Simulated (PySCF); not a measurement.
**NMR shielding calculation, with input and output: C4H7Cl**

The run: NMR shielding calculation of C4H7Cl (3-chloro-1-butene). Method and program: GIAO B3LYP/pcSseg-1 NMR shielding, non-relativistic, gas phase (PySCF 2.14.0).

The geometry comes from this level: GFN2-xTB, MD frame at 1725 fs, 300 K. Figures and captions count atoms from 1; the log counts them from 0 in places.

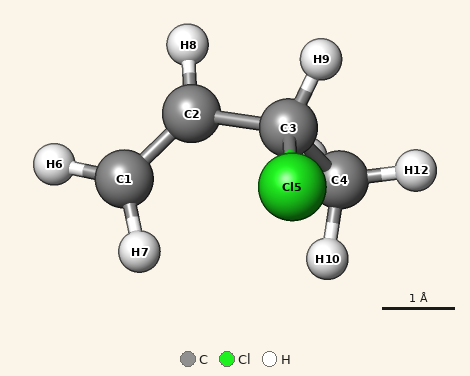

Figure 1. The input geometry (ball-and-stick view, seen on its broad side; atoms are numbered from 1 in the order of the input).

**Results in brief**

- outcome: converged
- total energy: −616.781905 hartree
- HOMO: −7.39 eV
- LUMO: −0.38 eV
- dipole moment: 2.07 D
- isotropic shielding, C: 24.0 to 148.2 ppm
- isotropic shielding, Cl: 770.8 ppm
- isotropic shielding, H: 25.1 to 30.5 ppm
- hardware: 1 CPU thread, shared host
- wall time: 17 s
- peak memory: 0.62 GiB

**Input**
```
{"job": {"kind": "nmr", "xc": "B3LYP", "basis": "pcSseg-1", "pop": false}, "charge": 0, "multiplicity": 1}
C     -3.614100    -2.234368    -0.048017
C     -2.302326    -2.338352     0.075996
C     -1.515442    -1.911753     1.306602
C     -1.732270    -3.093821     2.200158
Cl    -1.944619    -0.352811     2.062907
H     -4.137578    -2.552909    -0.977253
H     -4.217757    -1.896553     0.815982
H     -1.648480    -2.787670    -0.644919
H     -0.475029    -1.879034     1.040744
H     -2.675351    -2.951744     2.803154
H     -1.887177    -3.922318     1.544380
H     -0.938014    -3.194290     2.932264
```

The first line tells a small driver script what to run in PySCF; the rest is the geometry in Å.

Command:
```bash
OMP_NUM_THREADS=1 python <driver script> task.json out
```

**The program's output**
```
coarse grid: 10312 points
cycle   1  E = -616.7067193234  dE =  4.073e-01  |g| = 3.875e-01  |ddm| = 2.981e+00
cycle   2  E = -616.7011911441  dE =  5.528e-03  |g| = 4.274e-01  |ddm| = 7.219e-01
cycle   3  E = -616.7463588741  dE = -4.517e-02  |g| = 4.989e-02  |ddm| = 3.626e-01
cycle   4  E = -616.7466983604  dE = -3.395e-04  |g| = 3.466e-02  |ddm| = 6.853e-02
cycle   5  E = -616.7469939148  dE = -2.956e-04  |g| = 7.963e-03  |ddm| = 3.298e-02
cycle   6  E = -616.7470092565  dE = -1.534e-05  |g| = 1.467e-03  |ddm| = 9.266e-03
cycle   7  E = -616.7470096250  dE = -3.684e-07  |g| = 4.200e-04  |ddm| = 1.579e-03
final grid: 94184 points
cycle   8  E = -616.7818980483  dE = -2.687e-05  |g| = 5.306e-03  |ddm| = 1.824e-02
cycle   9  E = -616.7818928743  dE =  5.174e-06  |g| = 6.943e-03  |ddm| = 1.023e-02
cycle  10  E = -616.7819051732  dE = -1.230e-05  |g| = 7.833e-04  |ddm| = 6.685e-03
cycle  11  E = -616.7819053106  dE = -1.374e-07  |g| = 2.712e-04  |ddm| = 9.574e-04
cycle  12  E = -616.7819053272  dE = -1.661e-08  |g| = 9.107e-05  |ddm| = 2.411e-04
cycle  13  E = -616.7819053292  dE = -1.927e-09  |g| = 2.354e-05  |ddm| = 8.430e-05
cycle  14  E = -616.7819053293  dE = -1.291e-10  |g| = 3.465e-06  |ddm| = 2.332e-05
```

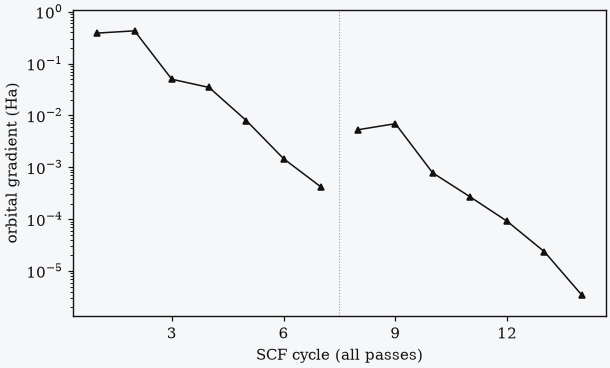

Figure 2. Convergence of the self-consistent field: orbital gradient against the SCF cycle. The dotted line marks the change from a coarse to the final integration grid. The first 7 cycles use a coarse grid, the final grid takes over at cycle 8, and the field converges after 14 cycles in all.

```
converged SCF energy = -616.7819053293

GIAO shielding tensors (ppm)
atom      isotropic    diamagn.    paramagn.     s11        s22        s33       span
  0 C       60.930     252.125    -191.195    -53.457     73.436    162.811    216.269
  1 C       24.016     258.269    -234.252   -106.517     33.918    144.649    251.166
  2 C      121.667     238.399    -116.731     91.860    118.442    154.701     62.841
  3 C      148.163     245.837     -97.675    133.182    137.533    173.772     40.591
  4 Cl     770.774    1149.906    -379.132    587.780    649.210   1075.330    487.550
  5 H       25.839      27.231      -1.391     23.764     24.866     28.888      5.124
  6 H       25.579      31.172      -5.592     21.855     24.396     30.486      8.632
  7 H       25.084      34.068      -8.984     22.588     24.496     28.168      5.580
  8 H       28.103      33.226      -5.123     23.653     26.590     34.065     10.412
  9 H       29.344      27.870       1.474     26.570     28.735     32.728      6.158
 10 H       30.494      27.534       2.960     25.447     30.015     36.022     10.575
 11 H       30.008      27.913       2.096     26.084     27.456     36.486     10.402
```

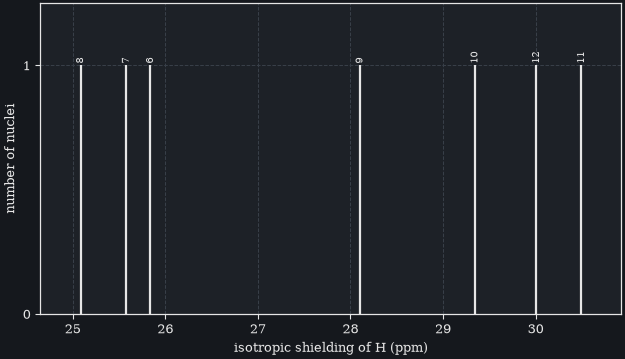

Figure 3. Isotropic shieldings of the hydrogen nuclei in this fixed geometry, labelled by atom number; shielding grows to the right, so chemical shift grows to the left. The least shielded is H8 (25.1 ppm), the most shielded H11 (30.5 ppm).

Hardware used: one thread of Arm Neoverse N1. The machine was shared with other jobs.
